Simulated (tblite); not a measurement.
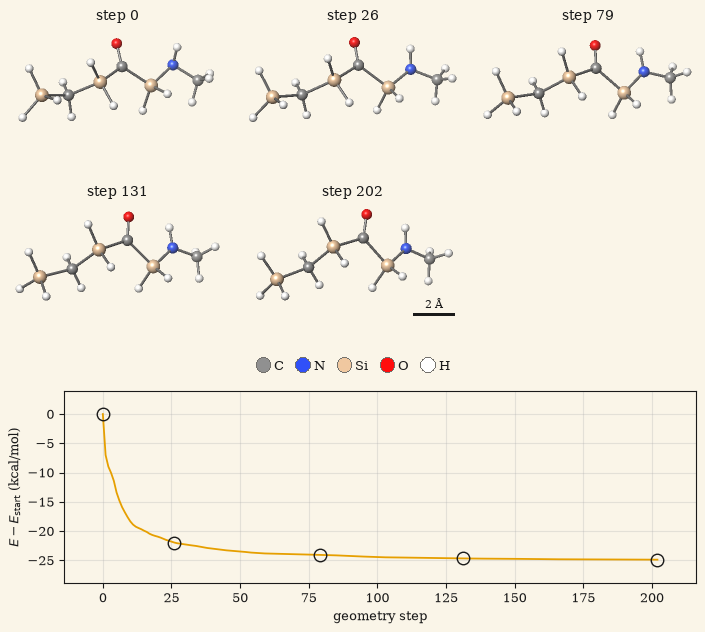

Frames of a relaxation of C3H13NOSi3, marked on the history of the run. The picture is a ball-and-stick view, seen at a tilt.

Method: GFN2-xTB geometry optimisation, gas phase (tblite 0.8.0). 

**What happens along the run?**

Over 202 geometry steps the energy falls by 24.9 kcal/mol. The atom that moves furthest after the best rigid fit is an H atom (1.24 Å). By element the largest moves are H 1.24 Å, O 0.91 Å, Si 0.65 Å, C 0.58 Å, N 0.47 Å. Some distances before and after: N–Si 1.814 → 1.704 Å, C–Si 1.814 → 1.924 Å, H–N 1.061 → 1.010 Å, C–H 1.122 → 1.091 Å. Among the angles between lasting bonds that change: C–N–Si 105.2° → 126.1°, Si–N–H 104.8° → 117.6°, Si–C–Si 104.3° → 115.2°. Groups turn about C–Si by about 30°, C–Si by about 30°, C–Si by about 25°. Cost: 10 s on 1 thread of AMD EPYC, with other jobs on the host. From step 0 to 26: an H atom moves most (0.51 Å), energy −21.9 kcal/mol. From step 26 to 79: an H atom moves most (0.50 Å), energy −2.10 kcal/mol. From step 79 to 131: an H atom moves most (0.61 Å), energy −0.60 kcal/mol. From step 131 to 202: H atoms move most (0.40 Å), energy −0.22 kcal/mol.

```tsv
step	E − E(0), kcal/mol
0	0.00
1	-7.00
2	-8.97
3	-10.05
4	-11.41
5	-13.40
6	-14.76
7	-15.89
8	-16.77
9	-17.60
10	-18.34
20	-20.94
30	-22.28
40	-23.00
50	-23.45
61	-23.84
71	-23.95
81	-24.08
91	-24.27
101	-24.46
111	-24.52
121	-24.58
131	-24.66
141	-24.70
151	-24.74
162	-24.80
172	-24.82
182	-24.82
192	-24.85
202	-24.88
```
